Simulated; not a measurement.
## Single-point calculation of Al4N4F (part 2 of 3)

The same run, continued: Al4N4F (slab, 9 atoms in the cell); DFT LDA, scalar-relativistic, plane waves, PAW, PAW set soft_1, spin-polarised; cutoff 420 eV, 9×9×1 k-mesh, Gaussian smearing of 0.05 eV, collinear spins. The structure derives from an entry of the Crystallography Open Database.

Geometry of the input (Å; fractional positions):
```
3.0887  0.0000  0.0000
-1.5443  2.6749  0.0000
0.0000  0.0000  24.9417
N  0.3333  0.6667  0.1604
Al 0.6667  0.3333  0.1838
N  0.6667  0.3333  0.2595
Al 0.3333  0.6667  0.2829
N  0.3333  0.6667  0.3607
Al 0.6667  0.3333  0.3799
N  0.6667  0.3333  0.4585
Al 0.3333  0.6667  0.4788
F  0.5556  0.4444  0.5117
```

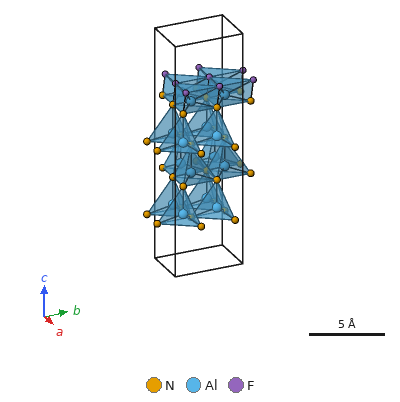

Figure 1. The structure (polyhedral view of the 2 × 2 repeat of the cell, with the vacuum cut short, seen slightly off an axis; polyhedra are completed across the faces of the cell). An atom can appear more than once, as a periodic image.

## Output, continued
```
SCF iter   1: F=—  HF=-4354.085127 eV  |F-HF|=—  |Δ(HF+E_count)|=         —  Δρ=6.11e-2 (↑6.03e-2 ↓6.11e-2)  dr2=5.30e1  dr2_m=7.09e-1  M=0.945 μB ∫|m|=0.973 μB  β_m=0.30  ethr=3.10e-3  p=-0.000 e·Å  D=-2.27e-6 V/Å  ΔV_dip=0.00 eV  dr2_dipole=1.41e1  V_vac-E_F(+/−)=8.75/8.75 eV  ⟨swp⟩=8.4  Hψ=9133  notcnv=0  defer=17
efield: sawtooth ramp at fractional position 0.8160 (placed from the atoms, in the widest stretch of the axis that holds none; the zero of the levels goes with the place), width 0.0400; the density the first Hamiltonian is built on has a dipole p = -0.000 e·Å; the dipole correction subtracts the counter field D = -2.27e-6 V/Å, which shifts the + side's vacuum level by +0.00 eV against the − side's; the planar-averaged density in the ramp window peaks in size at 2.3e-6 e/Å³
preconditioner: auto → none  [insulator: Δε(μ)=0.065 eV  Ē_g=14.599 eV  σ=0.050 eV  W_gap=0.52  n_scr=16 (ndim 8)  ℏωp=15.7 eV  f_vac=0.514  D(μ)=1.65/eV (n_scr^D=8)  ε∞_Penn≈2.2]
SCF iter   2: F=—  HF=-4542.249099 eV  |F-HF|=—  |Δ(HF+E_count)|=    1.88e2  Δρ=1.60e-1 (↑1.48e-1 ↓1.60e-1)  dr2=7.57e3  dr2_m=9.07e-1  M=0.129 μB ∫|m|=0.176 μB  β_m=0.30  ethr=3.10e-3  p=1.698 e·Å  D=1.49e0 V/Å  ΔV_dip=-37.18 eV  dr2_dipole=6.91e3  V_vac-E_F(+/−)=-7.82/29.36 eV  ⟨swp⟩=27.0  Hψ=24686  notcnv=0  defer=224  κ⁻¹=1.0e0(r=1)
preconditioner: auto → LDOS  [metal: Δε(μ)=0.018 eV  Ē_g=12.310 eV  σ=0.050 eV  W_gap=0.19  n_scr=16 (ndim 8)  ℏωp=14.4 eV  f_vac=0.522  D(μ)=2.63/eV (n_scr^D=12)]
spin=Collinear: LDOS preconditioning applied to the charge; magnetization (m = ρ↑ − ρ↓) channel mixes plain (no charge-response kernel on spin).
SCF iter   3: F=—  HF=-4345.874041 eV  |F-HF|=—  |Δ(HF+E_count)|=    1.96e2  Δρ=4.55e-2 (↑3.43e-2 ↓4.55e-2)  dr2=2.27e1  dr2_m=3.70e-1  M=0.041 μB ∫|m|=0.158 μB  β_m=0.30  ethr=3.10e-3  p=0.123 e·Å  D=1.08e-1 V/Å  ΔV_dip=-2.70 eV  dr2_dipole=3.24e0  V_vac-E_F(+/−)=7.42/10.10 eV  ⟨swp⟩=13.9  Hψ=13516  notcnv=0  defer=180  κ⁻¹=5.6e-4(r=2)
SCF iter   4: F=—  HF=-4343.660666 eV  |F-HF|=—  |Δ(HF+E_count)|=    2.21e0  Δρ=2.32e-2 (↑2.32e-2 ↓2.23e-2)  dr2=1.90e1  dr2_m=1.01e-1  M=0.389 μB ∫|m|=0.409 μB  β_m=0.30  ethr=3.10e-3  p=0.155 e·Å  D=1.36e-1 V/Å  ΔV_dip=-3.40 eV  dr2_dipole=8.71e0  V_vac-E_F(+/−)=6.38/9.79 eV  ⟨swp⟩=8.7  Hψ=4826  notcnv=0  defer=148  κ⁻¹=1.7e-4(r=3)
SCF iter   5: F=—  HF=-4343.065421 eV  |F-HF|=—  |Δ(HF+E_count)|=   5.95e-1  Δρ=2.10e-2 (↑1.57e-2 ↓2.10e-2)  dr2=1.33e1  dr2_m=1.52e-1  M=0.020 μB ∫|m|=0.119 μB  β_m=0.30  ethr=3.10e-3  p=0.116 e·Å  D=1.01e-1 V/Å  ΔV_dip=-2.53 eV  dr2_dipole=4.72e0  V_vac-E_F(+/−)=6.64/9.19 eV  ⟨swp⟩=7.4  Hψ=4536  notcnv=0  defer=156  κ⁻¹=2.7e-5(r=4)
SCF iter   6: F=—  HF=-4342.685230 eV  |F-HF|=—  |Δ(HF+E_count)|=   3.80e-1  Δρ=1.68e-2 (↑1.11e-2 ↓1.68e-2)  dr2=1.07e1  dr2_m=8.06e-2  M=0.039 μB ∫|m|=0.117 μB  β_m=0.30  ethr=3.10e-3  p=0.131 e·Å  D=1.15e-1 V/Å  ΔV_dip=-2.88 eV  dr2_dipole=4.47e0  V_vac-E_F(+/−)=6.36/9.27 eV  ⟨swp⟩=4.2  Hψ=2645  notcnv=0  defer=162  κ⁻¹=2.6e-6(r=5)
SCF iter   7: F=—  HF=-4342.480569 eV  |F-HF|=—  |Δ(HF+E_count)|=   2.05e-1  Δρ=1.40e-2 (↑8.91e-3 ↓1.40e-2)  dr2=8.71e0  dr2_m=4.27e-2  M=0.087 μB ∫|m|=0.144 μB  β_m=0.48  ethr=3.10e-3  p=0.182 e·Å  D=1.60e-1 V/Å  ΔV_dip=-3.98 eV  dr2_dipole=4.11e0  V_vac-E_F(+/−)=5.35/9.36 eV  ⟨swp⟩=3.7  Hψ=1808  notcnv=0  defer=154
Mixer restart at iter 7: flushing history
spin-set hold released at iteration 7 (site moments contracting): the magnetisation degrees of freedom join the quasi-Newton model from the next iteration; the mixer history was flushed
SCF iter   8: F=—  HF=-4342.327151 eV  |F-HF|=—  |Δ(HF+E_count)|=   1.53e-1  Δρ=7.77e-3 (↑5.71e-3 ↓7.77e-3)  dr2=2.92e0  dr2_m=1.07e-2  M=0.207 μB ∫|m|=0.228 μB  β_m=0.51  ethr=3.10e-3  p=0.193 e·Å  D=1.69e-1 V/Å  ΔV_dip=-4.22 eV  dr2_dipole=1.35e0  V_vac-E_F(+/−)=4.92/9.16 eV  ⟨swp⟩=2.6  Hψ=2063  notcnv=0  defer=147
density mixer auto → msr1: a metal under ldos (density of states about μ 1.17 of a free-electron gas's, 16 screened modes)
SCF iter   9: F=—  HF=-4342.339359 eV  |F-HF|=—  |Δ(HF+E_count)|=   1.22e-2  Δρ=1.18e-2 (↑1.03e-2 ↓1.18e-2)  dr2=9.97e0  dr2_m=1.64e-3  M=0.200 μB ∫|m|=0.211 μB  β_m=0.75  ethr=3.10e-3  p=0.205 e·Å  D=1.80e-1 V/Å  ΔV_dip=-4.49 eV  dr2_dipole=4.79e0  V_vac-E_F(+/−)=4.00/8.49 eV  ⟨swp⟩=3.1  Hψ=1764  notcnv=0  defer=147  recentre
SCF iter  10: F=—  HF=-4342.229949 eV  |F-HF|=—  |Δ(HF+E_count)|=   1.09e-1  Δρ=3.77e-3 (↑1.96e-3 ↓3.77e-3)  dr2=3.29e-1  dr2_m=9.91e-3  M=0.354 μB ∫|m|=0.360 μB  β_m=0.80  ethr=3.10e-3  p=0.201 e·Å  D=1.76e-1 V/Å  ΔV_dip=-4.39 eV  dr2_dipole=1.54e-1  V_vac-E_F(+/−)=3.91/8.31 eV  ⟨swp⟩=3.0  Hψ=2133  notcnv=0  defer=158
SCF iter  11: F=—  HF=-4342.237796 eV  |F-HF|=—  |Δ(HF+E_count)|=   7.85e-3  Δρ=6.14e-3 (↑2.88e-3 ↓6.14e-3)  dr2=4.98e-1  dr2_m=3.31e-2  M=0.572 μB ∫|m|=0.578 μB  β_m=0.12  ethr=8.45e-4  p=0.201 e·Å  D=1.76e-1 V/Å  ΔV_dip=-4.39 eV  dr2_dipole=2.62e-1  V_vac-E_F(+/−)=3.69/8.08 eV  ⟨swp⟩=3.3  Hψ=1944  notcnv=0  defer=163
SCF iter  12: F=—  HF=-4342.266283 eV  |F-HF|=—  |Δ(HF+E_count)|=   2.85e-2  Δρ=9.98e-3 (↑4.64e-3 ↓9.98e-3)  dr2=1.82e0  dr2_m=7.50e-2  M=0.850 μB ∫|m|=0.856 μB  β_m=0.83  ethr=8.45e-4  p=0.197 e·Å  D=1.73e-1 V/Å  ΔV_dip=-4.31 eV  dr2_dipole=9.42e-1  V_vac-E_F(+/−)=3.70/8.01 eV  ⟨swp⟩=1.5  Hψ=1361  notcnv=0  defer=159  recentre
SCF iter  13: F=—  HF=-4342.256306 eV  |F-HF|=—  |Δ(HF+E_count)|=   9.98e-3  Δρ=1.01e-2 (↑3.96e-3 ↓1.01e-2)  dr2=2.11e0  dr2_m=6.61e-2  M=0.668 μB ∫|m|=0.674 μB  β_m=0.91  ethr=8.45e-4  p=0.201 e·Å  D=1.76e-1 V/Å  ΔV_dip=-4.39 eV  dr2_dipole=1.09e0  V_vac-E_F(+/−)=3.64/8.03 eV  ⟨swp⟩=1.7  Hψ=1541  notcnv=0  defer=156
SCF iter  14: F=—  HF=-4342.244385 eV  |F-HF|=—  |Δ(HF+E_count)|=   1.19e-2  Δρ=8.25e-3 (↑2.66e-3 ↓8.25e-3)  dr2=1.55e0  dr2_m=3.84e-2  M=0.442 μB ∫|m|=0.457 μB  β_m=0.41  ethr=8.45e-4  p=0.202 e·Å  D=1.78e-1 V/Å  ΔV_dip=-4.43 eV  dr2_dipole=8.06e-1  V_vac-E_F(+/−)=3.63/8.07 eV  ⟨swp⟩=1.2  Hψ=1583  notcnv=0  defer=155
SCF iter  15: F=—  HF=-4342.230109 eV  |F-HF|=—  |Δ(HF+E_count)|=   1.43e-2  Δρ=5.42e-3 (↑2.66e-3 ↓5.42e-3)  dr2=1.95e-1  dr2_m=2.92e-2  M=0.244 μB ∫|m|=0.457 μB  β_m=0.59  ethr=8.45e-4  p=0.198 e·Å  D=1.74e-1 V/Å  ΔV_dip=-4.34 eV  dr2_dipole=1.00e-1  V_vac-E_F(+/−)=3.70/8.03 eV  ⟨swp⟩=1.6  Hψ=1372  notcnv=0  defer=154
SCF iter  16: F=—  HF=-4342.228230 eV  |F-HF|=—  |Δ(HF+E_count)|=   1.88e-3  Δρ=3.51e-3 (↑3.51e-3 ↓3.20e-3)  dr2=1.05e-2  dr2_m=2.05e-2  M=0.006 μB ∫|m|=0.520 μB  β_m=0.99  ethr=5.01e-4  p=0.203 e·Å  D=1.78e-1 V/Å  ΔV_dip=-4.44 eV  dr2_dipole=2.68e-3  V_vac-E_F(+/−)=3.63/8.06 eV  ⟨swp⟩=2.1  Hψ=1564  notcnv=0  defer=155
SCF iter  17: F=—  HF=-4342.249804 eV  |F-HF|=—  |Δ(HF+E_count)|=   2.16e-2  Δρ=5.06e-3 (↑4.44e-3 ↓5.06e-3)  dr2=2.24e-2  dr2_m=4.23e-2  M=0.166 μB ∫|m|=0.785 μB  β_m=0.42  ethr=2.68e-5  p=0.200 e·Å  D=1.76e-1 V/Å  ΔV_dip=-4.38 eV  dr2_dipole=1.36e-2  V_vac-E_F(+/−)=3.62/8.00 eV  ⟨swp⟩=2.4  Hψ=2546  notcnv=0  defer=155
SCF iter  18: F=-4342.277577 eV  HF=-4342.270351 eV  |F-HF|=7.23e-3  |Δ(HF+E_count)|=   2.05e-2  Δρ=4.51e-3 (↑4.00e-3 ↓4.51e-3)  dr2=1.06e-2  dr2_m=3.15e-2  M=0.161 μB ∫|m|=0.929 μB  β_m=0.15  ethr=2.68e-5  p=0.202 e·Å  D=1.77e-1 V/Å  ΔV_dip=-4.42 eV  dr2_dipole=3.23e-3  V_vac-E_F(+/−)=3.52/7.93 eV  ⟨swp⟩=2.7  Hψ=2837  notcnv=0  defer=159
SCF iter  19: F=-4342.245708 eV  HF=-4342.232765 eV  |F-HF|=1.29e-2  |Δ(HF+E_count)|=   3.76e-2  Δρ=4.28e-3 (↑3.86e-3 ↓4.28e-3)  dr2=5.41e-3  dr2_m=2.93e-2  M=0.105 μB ∫|m|=0.566 μB  β_m=0.67  ethr=2.68e-5  p=0.201 e·Å  D=1.77e-1 V/Å  ΔV_dip=-4.40 eV  dr2_dipole=1.19e-4  V_vac-E_F(+/−)=3.63/8.03 eV  ⟨swp⟩=2.6  Hψ=2785  notcnv=0  defer=157  recentre
SCF iter  20: F=-4341.970408 eV  HF=-4342.286262 eV  |F-HF|=3.16e-1  |Δ(HF+E_count)|=   5.35e-2  Δρ=4.31e-3 (↑3.55e-3 ↓4.31e-3)  dr2=2.15e-1  dr2_m=2.51e-2  M=0.288 μB ∫|m|=0.966 μB  β_m=0.67  ethr=1.39e-5  p=0.198 e·Å  D=1.74e-1 V/Å  ΔV_dip=-4.34 eV  dr2_dipole=1.19e-1  V_vac-E_F(+/−)=3.51/7.85 eV  ⟨swp⟩=3.3  Hψ=3511  notcnv=0  defer=157  recentre
SCF iter  21: F=-4341.675100 eV  HF=-4342.286999 eV  |F-HF|=6.12e-1  |Δ(HF+E_count)|=   7.37e-4  Δρ=5.59e-3 (↑3.27e-3 ↓5.59e-3)  dr2=4.16e-1  dr2_m=3.04e-2  M=0.349 μB ∫|m|=0.939 μB  β_m=0.18  ethr=1.39e-5  p=0.196 e·Å  D=1.72e-1 V/Å  ΔV_dip=-4.30 eV  dr2_dipole=2.20e-1  V_vac-E_F(+/−)=3.53/7.83 eV  ⟨swp⟩=2.2  Hψ=2411  notcnv=0  defer=153  recentre
SCF iter  22: F=-4342.256461 eV  HF=-4342.277318 eV  |F-HF|=2.09e-2  |Δ(HF+E_count)|=   9.68e-3  Δρ=4.02e-3 (↑3.60e-3 ↓4.02e-3)  dr2=2.47e-2  dr2_m=2.55e-2  M=0.199 μB ∫|m|=0.929 μB  β_m=0.78  ethr=1.39e-5  p=0.200 e·Å  D=1.76e-1 V/Å  ΔV_dip=-4.38 eV  dr2_dipole=1.31e-2  V_vac-E_F(+/−)=3.57/7.95 eV  ⟨swp⟩=2.4  Hψ=2334  notcnv=0  defer=153
SCF iter  23: F=-4342.083278 eV  HF=-4342.290023 eV  |F-HF|=2.07e-1  |Δ(HF+E_count)|=   1.27e-2  Δρ=2.89e-3 (↑2.58e-3 ↓2.89e-3)  dr2=1.38e-1  dr2_m=1.18e-2  M=0.278 μB ∫|m|=0.962 μB  β_m=0.40  ethr=1.39e-5  p=0.194 e·Å  D=1.71e-1 V/Å  ΔV_dip=-4.26 eV  dr2_dipole=7.75e-2  V_vac-E_F(+/−)=3.52/7.77 eV  ⟨swp⟩=2.5  Hψ=2363  notcnv=0  defer=153  recentre
SCF iter  24: F=-4342.270972 eV  HF=-4342.287826 eV  |F-HF|=1.69e-2  |Δ(HF+E_count)|=   2.20e-3  Δρ=2.28e-3 (↑2.14e-3 ↓2.28e-3)  dr2=1.49e-2  dr2_m=8.32e-3  M=0.212 μB ∫|m|=0.944 μB  β_m=0.86  ethr=1.39e-5  p=0.194 e·Å  D=1.70e-1 V/Å  ΔV_dip=-4.24 eV  dr2_dipole=7.93e-3  V_vac-E_F(+/−)=3.59/7.84 eV  ⟨swp⟩=2.0  Hψ=2349  notcnv=0  defer=153
SCF iter  25: F=-4342.290436 eV  HF=-4342.291306 eV  |F-HF|=8.69e-4  |Δ(HF+E_count)|=   3.48e-3  Δρ=2.82e-4 (↑2.69e-4 ↓2.82e-4)  dr2=8.63e-4  dr2_m=3.21e-5  M=0.208 μB ∫|m|=0.952 μB  β_m=0.81  ethr=1.39e-5  p=0.183 e·Å  D=1.60e-1 V/Å  ΔV_dip=-4.00 eV  dr2_dipole=2.54e-4  V_vac-E_F(+/−)=3.62/7.62 eV  ⟨swp⟩=3.2  Hψ=2629  notcnv=0  defer=155
SCF iter  26: F=-4342.291168 eV  HF=-4342.291253 eV  |F-HF|=8.54e-5  |Δ(HF+E_count)|=   5.25e-5  Δρ=1.55e-4 (↑1.24e-4 ↓1.55e-4)  dr2=1.28e-4  dr2_m=1.11e-5  M=0.207 μB ∫|m|=0.949 μB  β_m=0.77  ethr=2.21e-6  p=0.181 e·Å  D=1.59e-1 V/Å  ΔV_dip=-3.97 eV  dr2_dipole=3.39e-5  V_vac-E_F(+/−)=3.62/7.59 eV  ⟨swp⟩=2.5  Hψ=2544  notcnv=0  defer=143
SCF iter  27: F=-4342.291271 eV  HF=-4342.291270 eV  |F-HF|=4.01e-7  |Δ(HF+E_count)|=   1.70e-5  Δρ=6.46e-5 (↑6.46e-5 ↓4.46e-5)  dr2=2.17e-5  dr2_m=2.17e-6  M=0.206 μB ∫|m|=0.947 μB  β_m=0.87  ethr=3.28e-7  p=0.181 e·Å  D=1.59e-1 V/Å  ΔV_dip=-3.96 eV  dr2_dipole=4.06e-6  V_vac-E_F(+/−)=3.63/7.59 eV  ⟨swp⟩=2.2  Hψ=2087  notcnv=0  defer=143
SCF iter  28: F=-4342.291288 eV  HF=-4342.291283 eV  |F-HF|=4.56e-6  |Δ(HF+E_count)|=   1.33e-5  Δρ=2.84e-5 (↑2.09e-5 ↓2.84e-5)  dr2=4.05e-6  dr2_m=1.62e-7  M=0.205 μB ∫|m|=0.947 μB  β_m=0.85  ethr=5.57e-8  p=0.181 e·Å  D=1.59e-1 V/Å  ΔV_dip=-3.96 eV  dr2_dipole=7.75e-8  V_vac-E_F(+/−)=3.63/7.59 eV  ⟨swp⟩=2.5  Hψ=2378  notcnv=0  defer=143
SCF iter  29: F=-4342.291290 eV  HF=-4342.291287 eV  |F-HF|=2.27e-6  |Δ(HF+E_count)|=   3.79e-6  Δρ=1.50e-5 (↑1.38e-5 ↓1.50e-5)  dr2=1.64e-6  dr2_m=6.09e-9  M=0.205 μB ∫|m|=0.947 μB  β_m=0.86  ethr=1.04e-8  p=0.181 e·Å  D=1.59e-1 V/Å  ΔV_dip=-3.96 eV  dr2_dipole=3.12e-10  V_vac-E_F(+/−)=3.63/7.59 eV  ⟨swp⟩=2.7  Hψ=2317  notcnv=0  defer=143
SCF iter  30: F=-4342.291290 eV  HF=-4342.291290 eV  |F-HF|=7.99e-7  |Δ(HF+E_count)|=   2.39e-6  Δρ=5.94e-6 (↑5.70e-6 ↓5.94e-6)  dr2=2.12e-7  dr2_m=1.43e-8  M=0.205 μB ∫|m|=0.947 μB  β_m=0.93  ethr=4.21e-9  p=0.181 e·Å  D=1.59e-1 V/Å  ΔV_dip=-3.96 eV  dr2_dipole=3.24e-12  V_vac-E_F(+/−)=3.63/7.59 eV  ⟨swp⟩=2.2  Hψ=2049  notcnv=0  defer=143
SCF iter  31: F=-4342.291291 eV  HF=-4342.291290 eV  |F-HF|=4.86e-8  |Δ(HF+E_count)|=   8.08e-7  Δρ=2.40e-6 (↑2.40e-6 ↓2.26e-6)  dr2=6.22e-8  dr2_m=1.56e-9  M=0.205 μB ∫|m|=0.947 μB  β_m=0.92  ethr=2.56e-10  p=0.181 e·Å  D=1.59e-1 V/Å  ΔV_dip=-3.96 eV  dr2_dipole=2.73e-8  V_vac-E_F(+/−)=3.63/7.59 eV  ⟨swp⟩=31.0  Hψ=19358  notcnv=0
iter 32 did not close the SCF: its close was put off for the exchange–correlation potential of the local minority spin (scf_convergence_deferred on its scf_iter line)
SCF iter  32: F=-4342.291291 eV  HF=-4342.291291 eV  |F-HF|=1.73e-8  |Δ(HF+E_count)|=   1.02e-7  Δρ=1.27e-6 (↑1.05e-6 ↓1.27e-6)  dr2=1.02e-8  dr2_m=2.69e-10  M=0.205 μB ∫|m|=0.947 μB  β_m=0.86  ethr=1.60e-10  p=0.181 e·Å  D=1.59e-1 V/Å  ΔV_dip=-3.96 eV  dr2_dipole=8.36e-10  V_vac-E_F(+/−)=3.63/7.59 eV  ⟨swp⟩=11.1  Hψ=10205  notcnv=0
iter 33 met the thresholds in force, and the SCF goes on: an eigenvalue changes by 5.39 meV, over its tolerance of 1.00 meV (output.eigenvalues, Limitations)
SCF iter  33: F=-4342.291291 eV  HF=-4342.291291 eV  |F-HF|=3.98e-9  |Δ(HF+E_count)|=   9.14e-9  Δρ=6.08e-7 (↑6.08e-7 ↓4.93e-7)  dr2=3.10e-9  dr2_m=1.01e-10  M=0.205 μB ∫|m|=0.947 μB  β_m=0.73  ethr=2.60e-11  p=0.181 e·Å  D=1.59e-1 V/Å  ΔV_dip=-3.96 eV  dr2_dipole=6.88e-11  V_vac-E_F(+/−)=3.63/7.59 eV  ⟨swp⟩=8.8  Hψ=9734  notcnv=0
iter 34 met the thresholds in force, and the SCF goes on: an eigenvalue changes by 1.07 meV, over its tolerance of 1.00 meV (output.eigenvalues, Limitations)
SCF iter  34: F=-4342.291291 eV  HF=-4342.291291 eV  |F-HF|=1.30e-9  |Δ(HF+E_count)|=   4.56e-9  Δρ=1.95e-7 (↑1.95e-7 ↓1.95e-7)  dr2=2.28e-10  dr2_m=2.14e-11  M=0.205 μB ∫|m|=0.947 μB  β_m=1.00  ethr=7.95e-12  p=0.181 e·Å  D=1.59e-1 V/Å  ΔV_dip=-3.96 eV  dr2_dipole=1.82e-12  V_vac-E_F(+/−)=3.63/7.59 eV  ⟨swp⟩=7.7  Hψ=8993  notcnv=0
Mixer restart at iter 34: flushing history
iter 35 met the thresholds in force, and the SCF goes on: an eigenvalue changes by 54.59 meV, over its tolerance of 1.00 meV (output.eigenvalues, Limitations)
SCF iter  35: F=-4342.291291 eV  HF=-4342.291291 eV  |F-HF|=8.33e-8  |Δ(HF+E_count)|=   2.51e-9  Δρ=1.16e-6 (↑9.29e-7 ↓1.16e-6)  dr2=5.67e-8  dr2_m=7.15e-10  M=0.205 μB ∫|m|=0.947 μB  β_m=1.00  ethr=1.00e-12  p=0.181 e·Å  D=1.59e-1 V/Å  ΔV_dip=-3.96 eV  dr2_dipole=2.77e-8  V_vac-E_F(+/−)=3.63/7.59 eV  ⟨swp⟩=7.1  Hψ=9078  notcnv=0  κ⁻¹=1.0e0(r=1)
iter 36 met the thresholds in force, and the SCF goes on: an eigenvalue changes by 56.45 meV, over its tolerance of 1.00 meV (output.eigenvalues, Limitations)
SCF iter  36: F=-4342.291291 eV  HF=-4342.291291 eV  |F-HF|=9.29e-8  |Δ(HF+E_count)|=  3.18e-11  Δρ=1.01e-6 (↑9.41e-7 ↓1.01e-6)  dr2=6.18e-8  dr2_m=6.91e-10  M=0.205 μB ∫|m|=0.947 μB  β_m=1.00  ethr=1.00e-12  p=0.181 e·Å  D=1.59e-1 V/Å  ΔV_dip=-3.96 eV  dr2_dipole=3.22e-8  V_vac-E_F(+/−)=3.63/7.59 eV  ⟨swp⟩=6.0  Hψ=7330  notcnv=0  κ⁻¹=6.1e-3(r=2)
iter 37 met the thresholds in force, and the SCF goes on: an eigenvalue changes by 2.19 meV, over its tolerance of 1.00 meV (output.eigenvalues, Limitations)
SCF iter  37: F=-4342.291291 eV  HF=-4342.291291 eV  |F-HF|=2.40e-10  |Δ(HF+E_count)|=   1.09e-9  Δρ=9.39e-8 (↑9.39e-8 ↓7.38e-8)  dr2=1.93e-10  dr2_m=1.73e-12  M=0.205 μB ∫|m|=0.947 μB  β_m=1.00  ethr=1.00e-12  p=0.181 e·Å  D=1.59e-1 V/Å  ΔV_dip=-3.96 eV  dr2_dipole=3.88e-11  V_vac-E_F(+/−)=3.63/7.59 eV  ⟨swp⟩=6.1  Hψ=8203  notcnv=0  κ⁻¹=1.8e-4(r=3)
SCF iter  38: F=-4342.291291 eV  HF=-4342.291291 eV  |F-HF|=9.64e-11  |Δ(HF+E_count)|=  1.00e-11  Δρ=6.56e-8 (↑6.56e-8 ↓4.98e-8)  dr2=7.04e-11  dr2_m=9.51e-13  M=0.205 μB ∫|m|=0.947 μB  ethr=1.00e-12  p=0.181 e·Å  D=1.59e-1 V/Å  ΔV_dip=-3.96 eV  dr2_dipole=1.66e-12  V_vac-E_F(+/−)=3.63/7.59 eV  ⟨swp⟩=5.6  Hψ=7686  notcnv=0
SCF 1 converged in 38 iterations: F = -4342.291291 eV  dr2 = 7.04e-11
  greatest PAW one-centre occupation: 0.957 electrons in one spin orbital (limit 2), on the F atom at site 8 (counted from 0), in its partial waves of l = 0
at 3 of the mixer's solves, the last at iteration 22, it left a direction of its history that read negative out of its fit and stepped the other way along it
```

The LDA single point behind this (9 atoms in its input) took 2.1 min on one thread of Arm Neoverse V2, with a peak memory of 0.5 GiB. Launch command: `dft run input.yaml --threads 1 --pin off --max-ram 3072MiB --backend cpu --events-out ev --progress --plain --runs-dir out`. The host was shared, so the time is rough. The program was a development build.
